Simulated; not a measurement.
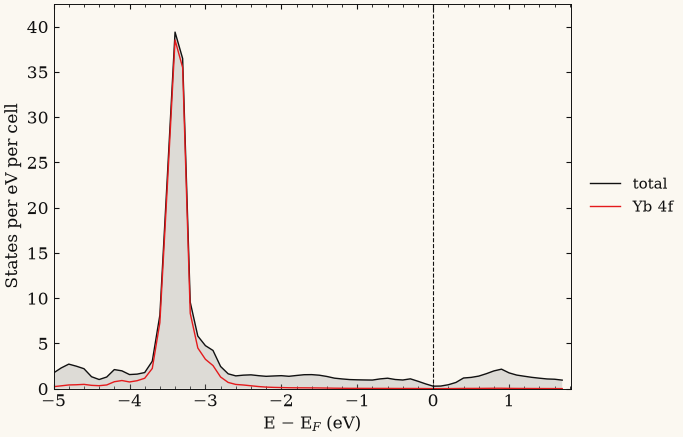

Density of states. Energies are counted from the Fermi level. The partial curves are projected on Löwdin-orthogonalised atomic shells.

System: YbSi2, space group P6/mmm (No. 191), 3 atoms in the cell, AlB2 type.

DFT PBE+U by linear response, scalar-relativistic, plane waves, PAW, no spin polarisation, 8×8×8 k mesh, 420 eV cutoff, Gaussian smearing of 0.05 eV.

> Metal or insulator, and how many states lie at the Fermi level?

It is a metal. The density of states at the Fermi level isn't well fixed here: it changes fast, and within 0.3 eV it runs from 0.28 to 1.1 per eV and cell.

> Where is the centre of the Yb 4f band?

Over the range shown, the centre of the Yb 4f weight lies 3.4 eV below the Fermi level, and the shell is essentially full.

> Where is the tallest peak in the window, and which states make it?

The tallest peak in the window is at −3.4 eV; by projected weight it is Yb 4f almost alone.

The cell is at 12 GPa in this functional. Spin-orbit coupling is left out, which matters for Yb.

Run time: the run behind this (3 atoms in its input) took 22 s of wall time on 4 threads of Arm Neoverse V2, with a peak memory of 0.56 GiB. Command: `dft run input.yaml --threads 4 --pin off --max-ram 6144MiB --backend cpu --events-out ev --progress --plain --runs-dir out`. The host was shared, and the program was a development build.
